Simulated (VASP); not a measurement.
**V2O5 with rev-vdW-DF2 + U: from relaxation to properties**

Aim: relax V2O5 with rev-vdW-DF2 + U, compute its properties on that cell and hold them against experiment. The steps: full relaxation (rev-vdW-DF2 + U), density, ELF and potential (rev-vdW-DF2 + U), band structure (rev-vdW-DF2 + U), total and projected DOS (rev-vdW-DF2 + U), zone-centre phonons (rev-vdW-DF2 + U), optical spectrum (rev-vdW-DF2 + U), core levels (rev-vdW-DF2 + U) and a single point (rev-vdW-DF2 + U), changed input. The start is a cell from a database of measured crystal structures.

Main program and level: VASP 6.6.1; rev-vdW-DF2, DFT+U (V d 4 eV), spin-polarised from a ferromagnetic start; plane waves and PAW (V_sv, O).

### 1. Set-up

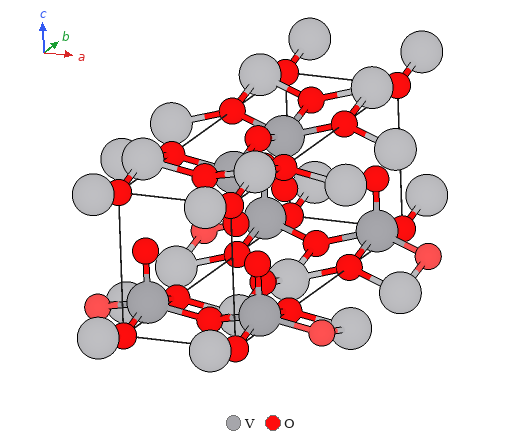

The cell as given, slightly off an axis (vanadium grey, oxygen red). Some periodic images of atoms are drawn too.

As a file:

```xyz
14
Lattice="3.5640 0.0000 0.0000 0.0000 11.5120 0.0000 0.0000 0.0000 4.3680" Properties=species:S:1:pos:R:3 pbc="T T T"
V     0.0000    9.7988    0.4731
V     0.0000    1.7132    0.4731
V     1.7820    4.0428    3.8949
V     1.7820    7.4692    3.8949
O     0.0000    9.8347    2.0486
O     0.0000    1.6773    2.0486
O     1.7820    4.0787    2.3194
O     1.7820    7.4333    2.3194
O     0.0000    7.8408    4.3549
O     0.0000    3.6712    4.3549
O     1.7820    2.0848    0.0131
O     1.7820    9.4272    0.0131
O     0.0000    0.0000    4.3636
O     1.7820    5.7560    0.0044
```

### 2. Full relaxation (rev-vdW-DF2 + U)

Properties are meant for the cell that this level of theory prefers, so cell and atoms are relaxed first (ISIF = 3) until forces and stress are small; EDIFFG sets the threshold. rev-vdW-DF2 revises the exchange of vdW-DF2 for solids. LUSE_VDW switches on a nonlocal correlation term for dispersion. A Hubbard U penalises fractional filling of the localised shell, which semilocal functionals favour.

The input, INCAR:

```
SYSTEM = V2O5
PREC = Accurate
ENCUT = 520
EDIFF = 1E-06
NELM = 100
ISMEAR = 0
SIGMA = 0.05
LREAL = .FALSE.
ALGO = Normal
GGA = MK
AGGAC = 0
LUSE_VDW = .TRUE.
PARAM1 = 0.1234
PARAM2 = 0.711357
ZAB_VDW = -1.8867
LASPH = .TRUE.
NBANDS = 82
ISPIN = 2
MAGMOM = 2 2 2 2 0 0 0 0 0 0 0 0 0 0
LDAU = .TRUE.
LDAUTYPE = 2
LDAUL = 2 -1
LDAUU = 4 0
LDAUJ = 0 0
LDAUPRINT = 1
LMAXMIX = 4
LORBIT = 11
LWAVE = .FALSE.
LCHARG = .FALSE.
KPAR = 4
NCORE = 2
IBRION = 2
NSW = 60
ISIF = 3
EDIFFG = -0.01
```

The input, POSCAR:

```
V2O5
1.0
    3.5640000000      0.0000000000      0.0000000000
    0.0000000000     11.5120000000      0.0000000000
    0.0000000000      0.0000000000      4.3680000000
V O
4 10
Direct
    0.0000000000      0.8511800000      0.1083000000
    0.0000000000      0.1488200000      0.1083000000
    0.5000000000      0.3511800000      0.8917000000
    0.5000000000      0.6488200000      0.8917000000
    0.0000000000      0.8543000000      0.4690000000
    0.0000000000      0.1457000000      0.4690000000
    0.5000000000      0.3543000000      0.5310000000
    0.5000000000      0.6457000000      0.5310000000
    0.0000000000      0.6811000000      0.9970000000
    0.0000000000      0.3189000000      0.9970000000
    0.5000000000      0.1811000000      0.0030000000
    0.5000000000      0.8189000000      0.0030000000
    0.0000000000      0.0000000000      0.9990000000
    0.5000000000      0.5000000000      0.0010000000
```

The input, KPOINTS:

```
Automatic mesh
0
Gamma
6 2 5
0 0 0
```

Potentials, in the order of the species: V_sv and O (PBE family, release 64).

Command:

```console
mpirun -np 8 vasp_std
```

What it wrote:

```text
[banner, memory and clock lines left out]
running    8 mpi-ranks, on    1 nodes
 distrk:  each k-point on    2 cores,    4 groups
 distr:  one band on    2 cores,    1 groups

 POSCAR found type information on POSCAR V O
 POSCAR found :  2 types and      14 ions
|                                                                             |
|               ----> ADVICE to this user running VASP <----                  |
|                                                                             |
|     You have switched on vdW-DFT.                                           |
|     This routine was written and supplied by Jiri Klimes. We recommend      |
|     that you carefully read and cite the following publications:            |
|       J. Klimes, D.R. Bowler, A. Michelides                                 |
|          J. Phys.: Cond Matt. 22 022201 (2010)                              |
|       J. Klimes, D.R. Bowler, A. Michelides                                 |
|          Phys. Rev. B. 83, 195131 (2011)                                    |
|     and references therein.                                                 |
|                                                                             |

|                                                                             |
|               ----> ADVICE to this user running VASP <----                  |
|                                                                             |
|     You enforced a specific xc type in the INCAR file but a different       |
|     [... a line on the potential file left out ...]
|     I HOPE YOU KNOW WHAT YOU ARE DOING!                                     |
|                                                                             |

 LDA part: xc-table for (Slater+PW92), standard interpolation
 POSCAR, INCAR and KPOINTS ok, starting setup
 FFT: planning ... GRIDC
 FFT: planning ... GRID_SOFT
 FFT: planning ... GRID
 WAVECAR not read
 entering main loop
       N       E                     dE             d eps       ncg     rms          rms(c)
DAV:   1     0.149178712274E+04    0.14918E+04   -0.62661E+04  8016   0.142E+03
DAV:   2     0.180132236514E+02   -0.14738E+04   -0.13721E+04  8360   0.450E+02
DAV:   3    -0.117852118069E+03   -0.13587E+03   -0.13371E+03  8562   0.151E+02
DAV:   4    -0.120475533492E+03   -0.26234E+01   -0.26173E+01  8758   0.224E+01
DAV:   5    -0.120503189462E+03   -0.27656E-01   -0.27645E-01  8834   0.237E+00    0.986E+01
DAV:   6    -0.978635494751E+02    0.22640E+02   -0.17042E+02  9014   0.975E+01    0.610E+01
DAV:   7    -0.992554574114E+02   -0.13919E+01   -0.20937E+02  8410   0.121E+02    0.567E+01
DAV:   8    -0.867227974735E+02    0.12533E+02   -0.23196E+01  8166   0.243E+01    0.309E+01
DAV:   9    -0.772124159029E+02    0.95104E+01   -0.63718E+00 10316   0.214E+01    0.833E+00
DAV:  10    -0.767036516969E+02    0.50876E+00   -0.15496E+00  8304   0.630E+00    0.451E+00
DAV:  11    -0.766054654256E+02    0.98186E-01   -0.67168E-02  9256   0.159E+00    0.348E+00
DAV:  12    -0.767024758523E+02   -0.97010E-01   -0.10064E+00  8376   0.713E+00    0.504E+00
DAV:  13    -0.766034404031E+02    0.99035E-01   -0.14187E-01  8326   0.328E+00    0.113E+00
DAV:  14    -0.765960790168E+02    0.73614E-02   -0.43716E-02  8596   0.955E-01    0.115E+00
DAV:  15    -0.765884772095E+02    0.76018E-02   -0.11345E-02  8222   0.744E-01    0.484E-01
DAV:  16    -0.765853031316E+02    0.31741E-02   -0.18419E-03  9848   0.400E-01    0.151E-01
DAV:  17    -0.765855341881E+02   -0.23106E-03   -0.14305E-03 10644   0.271E-01    0.238E-01
DAV:  18    -0.765852138371E+02    0.32035E-03   -0.53670E-04  8406   0.191E-01    0.284E-02
DAV:  19    -0.765852287915E+02   -0.14954E-04   -0.48380E-05  8048   0.281E-02    0.292E-02
DAV:  20    -0.765852215239E+02    0.72676E-05   -0.98856E-06  8592   0.210E-02    0.157E-02
DAV:  21    -0.765852188199E+02    0.27041E-05   -0.12956E-06  5984   0.117E-02    0.567E-03
DAV:  22    -0.765852187088E+02    0.11110E-06   -0.89380E-07  4694   0.720E-03
   1 F= -.76585219E+02 E0= -.76585219E+02  d E =-.765852E+02  mag=    -0.0000
 curvature:   0.00 expect dE= 0.000E+00 dE for cont linesearch  0.000E+00
 trial: gam= 0.00000 g(F)=  0.736E+00 g(S)=  0.634E+00 ort = 0.000E+00 (trialstep = 0.100E+01)
 search vector abs. value=  0.137E+01
 bond charge predicted
       N       E                     dE             d eps       ncg     rms          rms(c)
DAV:   1    -0.791997929585E+02   -0.26146E+01   -0.33639E+02  7920   0.129E+02    0.359E+01
DAV:   2    -0.902579871729E+02   -0.11058E+02   -0.46339E+01  8144   0.595E+01    0.292E+01
DAV:   3    -0.750942928893E+02    0.15164E+02   -0.12177E+01  8432   0.331E+01    0.172E+01
DAV:   4    -0.768022466209E+02   -0.17080E+01   -0.72473E+00  8590   0.112E+01    0.166E+01
DAV:   5    -0.753146927867E+02    0.14876E+01   -0.28108E+00  9896   0.133E+01    0.532E+00
DAV:   6    -0.750810146911E+02    0.23368E+00   -0.10636E+00  8282   0.406E+00    0.473E+00
DAV:   7    -0.748826621907E+02    0.19835E+00   -0.20248E-01  9990   0.335E+00    0.190E+00
DAV:   8    -0.748906742765E+02   -0.80121E-02   -0.58716E-02  8168   0.129E+00    0.986E-01
DAV:   9    -0.748877722497E+02    0.29020E-02   -0.59544E-03  8462   0.326E-01    0.690E-01
DAV:  10    -0.748830267842E+02    0.47455E-02   -0.21797E-03 10408   0.294E-01    0.253E-01
DAV:  11    -0.748824318000E+02    0.59498E-03   -0.10163E-03  8860   0.184E-01    0.512E-02
DAV:  12    -0.748824335787E+02   -0.17786E-05   -0.81464E-05  9440   0.635E-02    0.264E-02
DAV:  13    -0.748824366721E+02   -0.30935E-05   -0.30699E-05  8372   0.398E-02    0.183E-02
DAV:  14    -0.748824338102E+02    0.28619E-05   -0.30996E-06  7300   0.155E-02    0.539E-03
DAV:  15    -0.748824337128E+02    0.97425E-07   -0.73041E-07  4538   0.425E-03
   2 F= -.74882434E+02 E0= -.74882434E+02  d E =0.170278E+01  mag=    -0.0000
[... from here on, the cycles between the ionic steps are left out ...]
   3 F= -.76703207E+02 E0= -.76703207E+02  d E =-.117988E+00  mag=     0.0000
   4 F= -.76704481E+02 E0= -.76704481E+02  d E =-.119263E+00  mag=     0.0000
   5 F= -.76700843E+02 E0= -.76700843E+02  d E =0.363870E-02  mag=     0.0000
   6 F= -.76740630E+02 E0= -.76740630E+02  d E =-.361490E-01  mag=    -0.0000
   7 F= -.76739997E+02 E0= -.76739997E+02  d E =0.633902E-03  mag=     0.0000
   8 F= -.76742028E+02 E0= -.76742028E+02  d E =-.139780E-02  mag=    -0.0000
   9 F= -.76743196E+02 E0= -.76743196E+02  d E =-.116743E-02  mag=     0.0000
  10 F= -.76743295E+02 E0= -.76743295E+02  d E =-.126722E-02  mag=    -0.0000
  11 F= -.76744964E+02 E0= -.76744964E+02  d E =-.166850E-02  mag=     0.0000
  12 F= -.76746116E+02 E0= -.76746116E+02  d E =-.282024E-02  mag=     0.0000
  13 F= -.76748194E+02 E0= -.76748194E+02  d E =-.207780E-02  mag=     0.0000
  14 F= -.76752676E+02 E0= -.76752676E+02  d E =-.656027E-02  mag=    -0.0000
  15 F= -.76753362E+02 E0= -.76753362E+02  d E =-.724588E-02  mag=    -0.0000
  16 F= -.76754435E+02 E0= -.76754435E+02  d E =-.831920E-02  mag=     0.0000
  17 F= -.76750654E+02 E0= -.76750654E+02  d E =0.378137E-02  mag=    -0.0000
  18 F= -.76754862E+02 E0= -.76754862E+02  d E =-.427010E-03  mag=    -0.0000
  19 F= -.76755663E+02 E0= -.76755663E+02  d E =-.801037E-03  mag=    -0.0000
  20 F= -.76756224E+02 E0= -.76756224E+02  d E =-.136224E-02  mag=    -0.0000
  21 F= -.76756802E+02 E0= -.76756802E+02  d E =-.577923E-03  mag=     0.0000
  22 F= -.76756877E+02 E0= -.76756877E+02  d E =-.652777E-03  mag=     0.0000
  23 F= -.76756885E+02 E0= -.76756885E+02  d E =-.660429E-03  mag=     0.0000
  24 F= -.76756885E+02 E0= -.76756885E+02  d E =-.716318E-07  mag=     0.0000
  25 F= -.76756946E+02 E0= -.76756946E+02  d E =-.615453E-04  mag=     0.0000
  26 F= -.76757014E+02 E0= -.76757014E+02  d E =-.674275E-04  mag=    -0.0000
  27 F= -.76757067E+02 E0= -.76757067E+02  d E =-.120589E-03  mag=     0.0000
  28 F= -.76757087E+02 E0= -.76757087E+02  d E =-.204680E-04  mag=     0.0000
  29 F= -.76757140E+02 E0= -.76757140E+02  d E =-.736884E-04  mag=    -0.0000
  30 F= -.76757210E+02 E0= -.76757210E+02  d E =-.143597E-03  mag=    -0.0000
  31 F= -.76757204E+02 E0= -.76757204E+02  d E =-.137622E-03  mag=    -0.0000
  32 F= -.76757232E+02 E0= -.76757232E+02  d E =-.164942E-03  mag=     0.0000
  33 F= -.76757287E+02 E0= -.76757287E+02  d E =-.548433E-04  mag=     0.0000
  34 F= -.76757307E+02 E0= -.76757307E+02  d E =-.751121E-04  mag=    -0.0000
 curvature:  -0.36 expect dE=-0.277E-04 dE for cont linesearch -0.274E-07
 trial: gam= 0.21492 g(F)=  0.259E-04 g(S)=  0.506E-04 ort =-0.699E-05 (trialstep = 0.237E+00)
 search vector abs. value=  0.103E-03
 bond charge predicted
       N       E                     dE             d eps       ncg     rms          rms(c)
DAV:   1    -0.767573314940E+02   -0.24510E-04   -0.13264E-03  8188   0.240E-01    0.714E-02
DAV:   2    -0.767573301631E+02    0.13309E-05   -0.10052E-04  7972   0.817E-02    0.405E-02
DAV:   3    -0.767573198181E+02    0.10345E-04   -0.45598E-05  8512   0.640E-02    0.448E-02
DAV:   4    -0.767573116046E+02    0.82135E-05   -0.19816E-05  8040   0.328E-02    0.509E-03
DAV:   5    -0.767573111988E+02    0.40584E-06   -0.15768E-06  4964   0.608E-03
  35 F= -.76757311E+02 E0= -.76757311E+02  d E =-.440199E-05  mag=    -0.0000
 trial-energy change:   -0.000004  1 .order   -0.000009   -0.000018    0.000001
 step:   0.1567(harm=  0.2284)  dis= 0.00008  next Energy=   -76.757311 (dE=-0.468E-05)
 reached required accuracy - stopping structural energy minimisation
```

The job ended after 44 min (8 MPI ranks of Intel Xeon 6975P-C (Granite Rapids), shared host; peak memory 5.1 GiB; 5.8 h of CPU time).

Lines that name or quote the potential files are left out of all logs, and their timing lines are given in words.

[end of part 1 of 8]

[Lines on the potential files, build, host, timing and source positions are cut from VASP's logs without a mark.]

[Logs are printed without paths, hosts, clocks, repeated set-up lines and the standing remarks that a program may print on its own settings, such as how far it seeks lower states.]

[Hosts, paths, dates, database ids (printed as entryN), source tags and the programs' standing remarks are cut or masked in the printed files.]

[A measured line is paired with the nearest computed mode of its activity, which favours agreement.]

[In band tables of VASP the shares of atoms and orbitals are scaled to a sum of 1 inside the atoms' spheres.]
